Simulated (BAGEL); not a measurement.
**BNH4S (SMILES NBS): RI-MP2/6-31G(d,p) (density fitting with svp-jkfit, cc-pvtz-ri for correlation, spherical functions)**

What is the energy change on altering one bond length of BNH4S at RI-MP2/6-31G** (density fitting with svp-jkfit, cc-pvtz-ri for correlation, spherical functions)? 

Program for the calculation: BAGEL 1.2.2.

3 further runs of the same task are left out: 2 that didn't finish, 1 set aside as unsound or not needed.

## (1) The structure to begin with

BNH4S has 7 atoms, charge 0, and is taken as a singlet. SMILES: `NBS`. The coordinates come from a PBE0-D4/def2-TZVP relaxation. This is one conformer, not always the lowest.

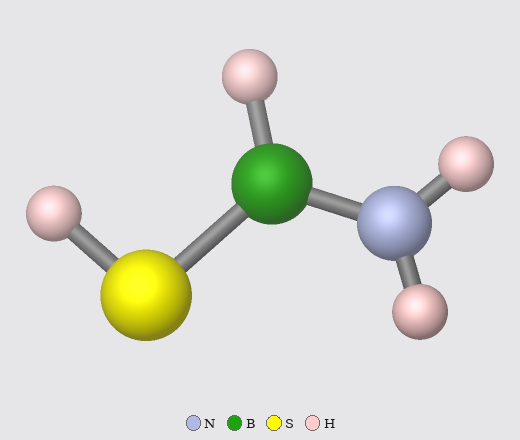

The structure, seen from a chosen angle (nitrogen light blue, boron green, sulfur yellow, hydrogen pink).

## (2) The energy at RI-MP2/6-31G(d,p) (density fitting with svp-jkfit, cc-pvtz-ri for correlation, spherical functions)

Contents of job.json:

```json
{ "bagel": [

{
  "title": "molecule",
  "basis": "6-31gss.json",
  "df_basis": "svp-jkfit",
  "geometry": [
    { "atom": "N", "xyz": [    -1.73703625,     0.74304031,    -1.15670136 ] },
    { "atom": "B", "xyz": [     0.29668700,     0.27268748,     0.44238489 ] },
    { "atom": "S", "xyz": [     2.05753380,    -2.65997849,     0.16251645 ] },
    { "atom": "H", "xyz": [    -2.33494560,    -0.45410119,    -2.50672170 ] },
    { "atom": "H", "xyz": [    -2.74841768,     2.34552807,    -1.04993183 ] },
    { "atom": "H", "xyz": [     0.88080135,     1.79939722,     1.99668462 ] },
    { "atom": "H", "xyz": [     3.70121759,    -2.17507477,     2.02540846 ] }
  ]
},

{ "title": "hf" },

{ "title": "mp2", "ncore": 7, "aux_basis": "cc-pvtz-ri" }

]}
```

The basis set 6-31G** is read from a file made from the Basis Set Exchange's data (not shown).

Launch:

```
BAGEL_NUM_THREADS=1 BAGEL job.json > job.out
```

The log of the run:

```text
* using 1 threads per process

  ===============================================================
  ===============================================================

  *** Geometry ***

  { "atom" : "N", "xyz" : [     -1.737036,      0.743040,     -1.156701 ] },
  { "atom" : "B", "xyz" : [      0.296687,      0.272687,      0.442385 ] },
  { "atom" : "S", "xyz" : [      2.057534,     -2.659978,      0.162516 ] },
  { "atom" : "H", "xyz" : [     -2.334946,     -0.454101,     -2.506722 ] },
  { "atom" : "H", "xyz" : [     -2.748418,      2.345528,     -1.049932 ] },
  { "atom" : "H", "xyz" : [      0.880801,      1.799397,      1.996685 ] },
  { "atom" : "H", "xyz" : [      3.701218,     -2.175075,      2.025408 ] },

  Number of auxiliary basis functions:      352

  Since a DF basis is specified, we compute 2- and 3-index integrals:
    o Being stored without compression. Storage requirement is 0.012 GB

  Number of basis functions:       66
  Number of electrons      :       32

    * METHOD: MOLECULE                             0.08

  *** RHF ***

  === Nuclear Repulsion ===
    89.5800083851

      * DIIS with orbital gradients will be used.

  === RHF iteration (6-31gss.json) ===
      0       -478.90794527          0.02188045           0.02
      1       -479.01501727          0.01195700           0.02
      2       -479.05000192          0.00170251           0.02
      3       -479.05128262          0.00029700           0.02
      4       -479.05132763          0.00008582           0.02
      5       -479.05133440          0.00002815           0.02
      6       -479.05133520          0.00000730           0.02
      7       -479.05133526          0.00000214           0.02
      8       -479.05133526          0.00000078           0.02
      9       -479.05133526          0.00000019           0.02
     10       -479.05133526          0.00000007           0.02
     11       -479.05133526          0.00000002           0.02
     12       -479.05133526          0.00000001           0.02
    * SCF iteration converged.

    * Permanent dipole moment:
           (    0.507137,    -0.571522,     0.099226) a.u.

    * METHOD: HF                                   0.28

  *** RHF ***

  === Nuclear Repulsion ===
    89.5800083851

      * DIIS with orbital gradients will be used.

  === RHF iteration (6-31gss.json) ===
      0       -479.05133526          0.00000000           0.02
    * SCF iteration converged.

    * Permanent dipole moment:
           (    0.507137,    -0.571522,     0.099226) a.u.

  === DF-MP2 calculation ===

    * freezing 7 orbitals
  Number of auxiliary basis functions:      404

  Since a DF basis is specified, we compute 2- and 3-index integrals:
    o Being stored without compression. Storage requirement is 0.014 GB

  Number of basis functions:       66
  Number of electrons      :       32

    * 3-index integral transformation done
    * assembly done

      MP2 correlation energy:   -0.3827769014      0.11

      MP2 total energy:       -479.4341121635

    * METHOD: MP2                                  0.15

  ===============================================================
```

Wall time 0.82 s (1 thread of Intel Xeon 6975P-C (Granite Rapids), shared host); peak memory 0.14 GiB.

## (3) The distorted shape

Contents of input.json:

```json
{ "bagel" : [

{
  "title" : "molecule",
  "basis" : "6-31gss.json",
  "df_basis" : "svp-jkfit",
  "angstrom" : "false",
  "geometry" : [
    { "atom" : "N", "xyz" : [ -1.90137440,  0.69455939, -1.34295655 ] },
    { "atom" : "B", "xyz" : [  0.13234886,  0.22420656,  0.25612970 ] },
    { "atom" : "S", "xyz" : [  1.89319566, -2.70845942, -0.02373874 ] },
    { "atom" : "H", "xyz" : [ -2.49928374, -0.50258211, -2.69297689 ] },
    { "atom" : "H", "xyz" : [ -2.91275582,  2.29704714, -1.23618702 ] },
    { "atom" : "H", "xyz" : [  0.71646320,  1.75091629,  1.81042944 ] },
    { "atom" : "H", "xyz" : [  3.70121759, -2.17507477,  2.02540846 ] }
  ]
},
{
  "title" : "hf"
},
{
  "title" : "mp2",
  "ncore" : 7,
  "aux_basis" : "cc-pvtz-ri"
}

]}
```

The basis set 6-31G** is read from a file made from the Basis Set Exchange's data (not shown).

Launch:

```
BAGEL_NUM_THREADS=1 BAGEL input.json > input.out
```

The log of the run:

```text
* using 1 threads per process

  ===============================================================
  ===============================================================

  *** Geometry ***

  { "atom" : "N", "xyz" : [     -1.901374,      0.694559,     -1.342957 ] },
  { "atom" : "B", "xyz" : [      0.132349,      0.224207,      0.256130 ] },
  { "atom" : "S", "xyz" : [      1.893196,     -2.708459,     -0.023739 ] },
  { "atom" : "H", "xyz" : [     -2.499284,     -0.502582,     -2.692977 ] },
  { "atom" : "H", "xyz" : [     -2.912756,      2.297047,     -1.236187 ] },
  { "atom" : "H", "xyz" : [      0.716463,      1.750916,      1.810429 ] },
  { "atom" : "H", "xyz" : [      3.701218,     -2.175075,      2.025408 ] },

  Number of auxiliary basis functions:      352

  Since a DF basis is specified, we compute 2- and 3-index integrals:
    o Being stored without compression. Storage requirement is 0.012 GB

  Number of basis functions:       66
  Number of electrons      :       32

    * METHOD: MOLECULE                             0.08

  *** RHF ***

  === Nuclear Repulsion ===
    88.9289054507

      * DIIS with orbital gradients will be used.

  === RHF iteration (6-31gss.json) ===
      0       -478.89604359          0.02198624           0.02
      1       -479.00483964          0.01206836           0.02
      2       -479.04052365          0.00168456           0.02
      3       -479.04180942          0.00030990           0.02
      4       -479.04185842          0.00008771           0.02
      5       -479.04186591          0.00002909           0.02
      6       -479.04186682          0.00000739           0.02
      7       -479.04186688          0.00000208           0.02
      8       -479.04186689          0.00000078           0.02
      9       -479.04186689          0.00000019           0.02
     10       -479.04186689          0.00000007           0.02
     11       -479.04186689          0.00000002           0.02
     12       -479.04186689          0.00000001           0.02
    * SCF iteration converged.

    * Permanent dipole moment:
           (    0.524563,    -0.573956,     0.113982) a.u.

    * METHOD: HF                                   0.28

  *** RHF ***

  === Nuclear Repulsion ===
    88.9289054507

      * DIIS with orbital gradients will be used.

  === RHF iteration (6-31gss.json) ===
      0       -479.04186689          0.00000000           0.02
    * SCF iteration converged.

    * Permanent dipole moment:
           (    0.524563,    -0.573956,     0.113982) a.u.

  === DF-MP2 calculation ===

    * freezing 7 orbitals
  Number of auxiliary basis functions:      404

  Since a DF basis is specified, we compute 2- and 3-index integrals:
    o Being stored without compression. Storage requirement is 0.014 GB

  Number of basis functions:       66
  Number of electrons      :       32

    * 3-index integral transformation done
    * assembly done

      MP2 correlation energy:   -0.3834598390      0.11

      MP2 total energy:       -479.4253267252

    * METHOD: MP2                                  0.15

  ===============================================================
```

Run time: 0.78 s. Hardware: 1 thread of Intel Xeon 6975P-C (Granite Rapids), shared host; peak memory 0.14 GiB.

## (4) Outcome

Level: RI-MP2/6-31G** (density fitting with svp-jkfit, cc-pvtz-ri for correlation, spherical functions), 7 core orbitals frozen.

| quantity | value |
| --- | --- |
| first shape: total energy | -479.43411 Eh |
| first shape: correlation energy (7 core orbitals frozen) | -382.8 mEh |
| distorted shape: total energy | -479.42533 Eh |
| distorted shape: correlation energy (7 core orbitals frozen) | -383.5 mEh |
| energy change with the S3–H7 bond stretched from 1.339 to 1.473 Å | 0.239 eV |

**Reading.** With the S3–H7 bond stretched from 1.339 to 1.473 Å the energy rises by 0.24 eV (5.5 kcal/mol). The first shape isn't relaxed at this level, so the change isn't measured from a minimum.
